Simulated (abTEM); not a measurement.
# ZnSiAs₂: tilting the beam through the 1 −1 2 reflection

ZnSiAs₂ in the tetragonal space group I4̄2d, with a = 5.671 Å and c = 11.038 Å. A beam of 200 keV electrons is tilted in steps through the Bragg condition of 1 −1 2 (1.0 on the axis, a tilt of 3.87 mrad), in a multislice simulation (abTEM) with the atoms at rest. It is also turned 55 mrad off the zone axis [110], so that at the Bragg condition 64 % or more of the intensity stays in the row of reflections through the direct beam and 1 −1 2.

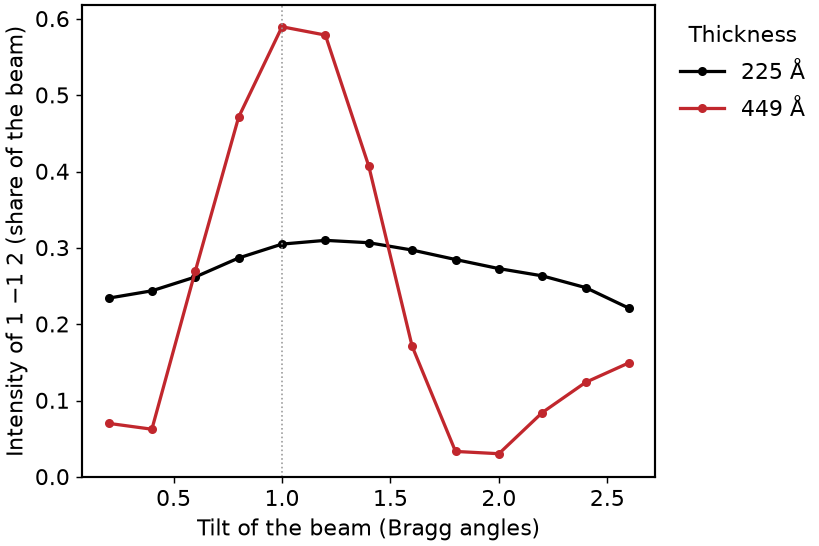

Behind 225 Å the curve is a single broad hump of 31 %. Behind 449 Å the highest value shown is 59 %, at the Bragg condition. With only the direct and one diffracted beam the curve would be the same on both sides of 1.0. Here it is 6.2 % at 0.4 and 17.1 % at 1.6, so other beams take part. The structure is taken as given: this run doesn't tell whether it is the form that the compound takes at room conditions.

The run (abTEM, rocking curves, ZnSiAs2) took 93 s on 1 thread of Arm Neoverse V2, shared host.
